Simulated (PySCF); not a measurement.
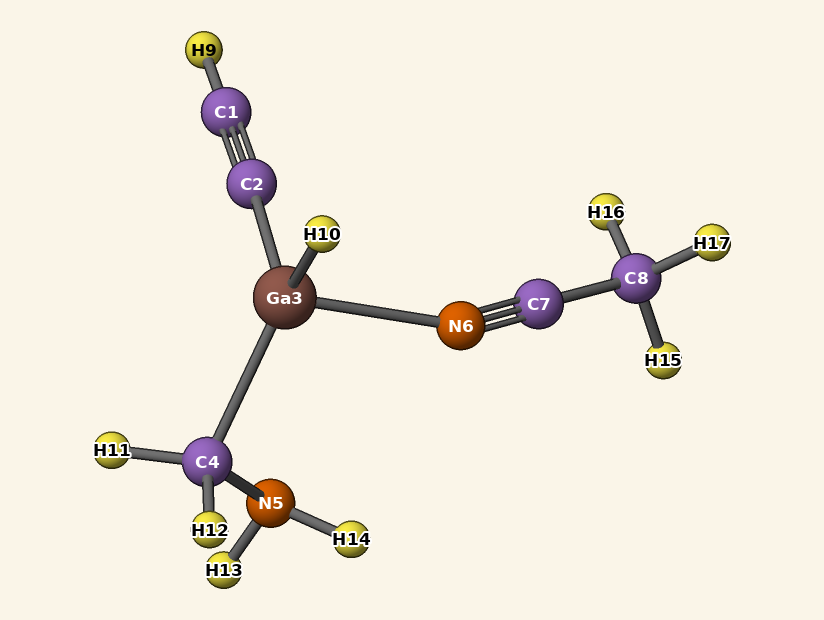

The questions are on isotropic NMR shieldings of the C atoms. The computed structure is the end point of a GFN2-xTB optimisation. No frequency run is at hand to confirm it as a minimum. Method: GIAO PBE0/pcSseg-1 NMR shielding, non-relativistic, gas phase (PySCF 2.14.0).

Give the isotropic NMR shieldings of the C atoms atom by atom.

| atom | σ (ppm) |
| --- | --- |
| C1 | 90.9 |
| C2 | 81.1 |
| C4 | 153.5 |
| C7 | 56.7 |
| C8 | 185.7 |

The geometry is semi-empirical. Around Ga such bond lengths and angles can be off by a tenth of an ångström or more and by several degrees, and values that hang on the shape move with them.

Timing: the PBE0/pcSseg-1 NMR shielding run behind this (17 atoms in its input) needed 1.9 min (wall time) on one thread of Intel Xeon at 2.5 GHz, with a peak memory of 1 GiB. The host was shared, so the time is rough.
